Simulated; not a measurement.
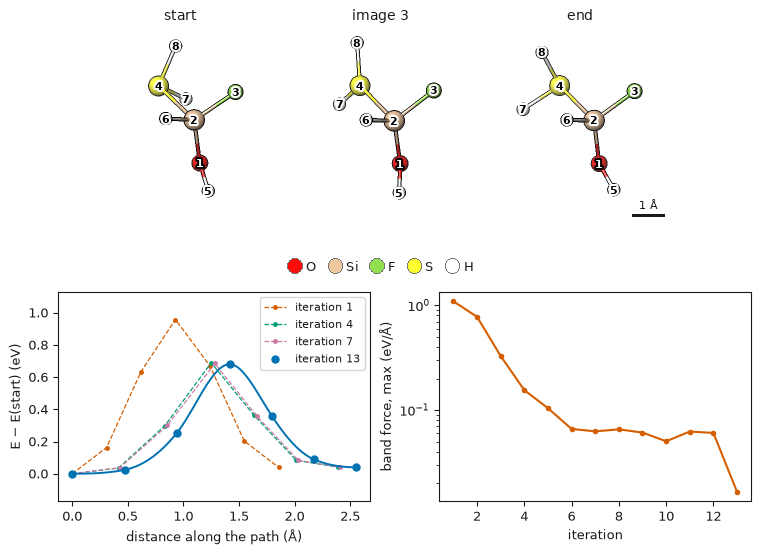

A nudged-elastic-band calculation for SiH4SOF (charge +1). Images are numbered from 0 (start) to 6 (end). The plot follows the band through its iterations. The picture is a ball-and-stick view, seen from a free direction.

Level of theory: RKS LDA/6-31G*. Set-up: 5 movable images; climbing image; force threshold 0.03 eV/Å; iteration limit 60; starting path by image-dependent pair potential.

Question: Did the band converge, and can the barrier be trusted?

Answer: The result is final at these settings. The band converged in 13 iterations. The largest component of the band force went from 1.1 to 0.017 eV/Å. The climbing image converged on the top of the path. Its vibrational analysis gives one imaginary mode (598i cm⁻¹), as a transition state must have. The first iteration put the highest image at 0.96 eV. The energy climbs by 0.68 eV to image 3 and then falls by 0.64 eV, so the end point sits at +0.04 eV.

Wall times: LDA/6-31G* vibrational analysis, 50 s; LDA/6-31G* path search (8 atoms), 1.7 min. They ran on one thread of Arm Neoverse V1. The times give a sense of scale, and aren't a controlled comparison. The hosts were shared, so the times are rough. The program was a development build.
